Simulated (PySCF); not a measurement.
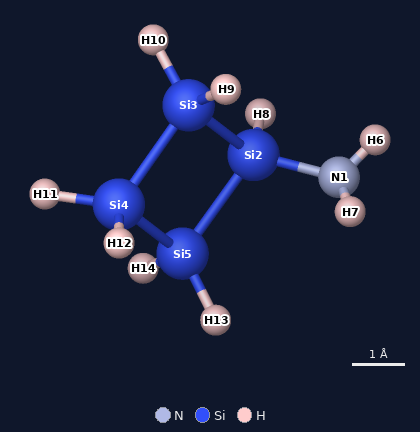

**Figure 1.** The input geometry (ball-and-stick view, seen at a tilt; atoms are numbered from 1 in the order of the input). Bond lengths as drawn: H–N 1.01 Å, H–Si 1.47 Å, N–Si 1.73 Å and Si–Si 2.35 to 2.37 Å.

# Run report: Si₄NH₉, excited-state calculation

System: Si₄NH₉.
Method: TDA PBE0/def2-SVPD, vertical, gas phase, core orbitals frozen in the response (PySCF 2.14.0).

The run did not end well. The geometry comes from this level: GFN2-xTB.

**Input file**
```
{"job": {"kind": "uv", "xc": "PBE0", "basis": "def2-SVPD", "nstates": 3, "ntriplets": 0, "tda": true, "scf": {"diis": false, "aux": "def2-universal-jfit", "max_cycle": 88}}, "charge": 0, "multiplicity": 1}
N      2.114925    -1.383889     0.201897
Si     0.880298    -0.589750    -0.722545
Si     0.379702     1.688920    -0.289952
Si    -1.748906     1.048179     0.487509
Si    -1.260901    -1.212065     0.040233
H      3.081557    -1.208000    -0.021208
H      2.011145    -1.438327     1.201871
H      1.322081    -0.920241    -2.087555
H      1.231909     2.389309     0.686724
H      0.403442     2.612610    -1.433237
H     -2.901173     1.621688    -0.221538
H     -2.042283     1.378950     1.889836
H     -1.333614    -2.126588     1.189933
H     -2.138860    -1.861267    -0.944136
```

The first line tells a small driver script what to run in PySCF; the rest is the geometry in Å.

Command:
```bash
OMP_NUM_THREADS=1 python <driver script> task.json out
```

**What the program printed**
```
final grid: 107048 points
cycle   1  E = -1215.4428176463  dE =  8.428e-02  |g| = 3.973e-01  |ddm| = 4.650e+00
cycle   2  E = -1215.4008509858  dE =  4.197e-02  |g| = 5.728e-01  |ddm| = 1.453e+00
cycle   3  E = -1215.3084817984  dE =  9.237e-02  |g| = 8.762e-01  |ddm| = 1.857e+00
cycle   4  E = -1214.6618634763  dE =  6.466e-01  |g| = 1.653e+00  |ddm| = 3.347e+00
cycle   5  E = -1211.4024835950  dE =  3.259e+00  |g| = 3.350e+00  |ddm| = 7.846e+00
cycle   6  E = -1187.7025410342  dE =  2.370e+01  |g| = 5.275e+00  |ddm| = 2.123e+01
cycle   7  E = -1006.0599315031  dE =  1.816e+02  |g| = 1.875e+01  |ddm| = 2.095e+02
cycle   8  E = -985.1487249641  dE =  2.091e+01  |g| = 1.009e+01  |ddm| = 3.264e+02
cycle   9  E = -741.9969261569  dE =  2.432e+02  |g| = 1.826e+01  |ddm| = 3.299e+02
cycle  10  E = -955.6127596910  dE = -2.136e+02  |g| = 8.119e+00  |ddm| = 2.596e+02
[... 68 cycles left out ...]
cycle  79  E = -696.4746403201  dE =  2.585e+02  |g| = 1.699e+01  |ddm| = 2.642e+02
cycle  80  E = -954.9342443488  dE = -2.585e+02  |g| = 8.145e+00  |ddm| = 2.642e+02
cycle  81  E = -696.4746403201  dE =  2.585e+02  |g| = 1.699e+01  |ddm| = 2.642e+02
cycle  82  E = -954.9342443488  dE = -2.585e+02  |g| = 8.145e+00  |ddm| = 2.642e+02
cycle  83  E = -696.4746403201  dE =  2.585e+02  |g| = 1.699e+01  |ddm| = 2.642e+02
cycle  84  E = -954.9342443488  dE = -2.585e+02  |g| = 8.145e+00  |ddm| = 2.642e+02
cycle  85  E = -696.4746403201  dE =  2.585e+02  |g| = 1.699e+01  |ddm| = 2.642e+02
cycle  86  E = -954.9342443487  dE = -2.585e+02  |g| = 8.145e+00  |ddm| = 2.642e+02
cycle  87  E = -696.4746403201  dE =  2.585e+02  |g| = 1.699e+01  |ddm| = 2.642e+02
cycle  88  E = -954.9342443487  dE = -2.585e+02  |g| = 8.145e+00  |ddm| = 2.642e+02
SCF not converged, last energy = -954.9342443487
```

**What the run reported**

```json
{"quantity": "outcome", "value": "not converged"}
{"quantity": "total energy", "value": "−954.934244 hartree"}
{"quantity": "HOMO", "value": "−108.89 eV"}
{"quantity": "LUMO", "value": "−105.24 eV"}
{"quantity": "dipole moment", "value": "410.18 D"}
{"quantity": "hardware", "value": "1 CPU thread, shared host"}
{"quantity": "wall time", "value": "62 s"}
{"quantity": "peak memory", "value": "0.62 GiB"}
```

**What went wrong**

Some settings of this run were drawn to be unusual or wrong. The run did not converge. At least one of its steps failed, so the values that rest on that step are not results.

Hardware: one thread of Arm Neoverse V2. The machine was shared with other jobs.
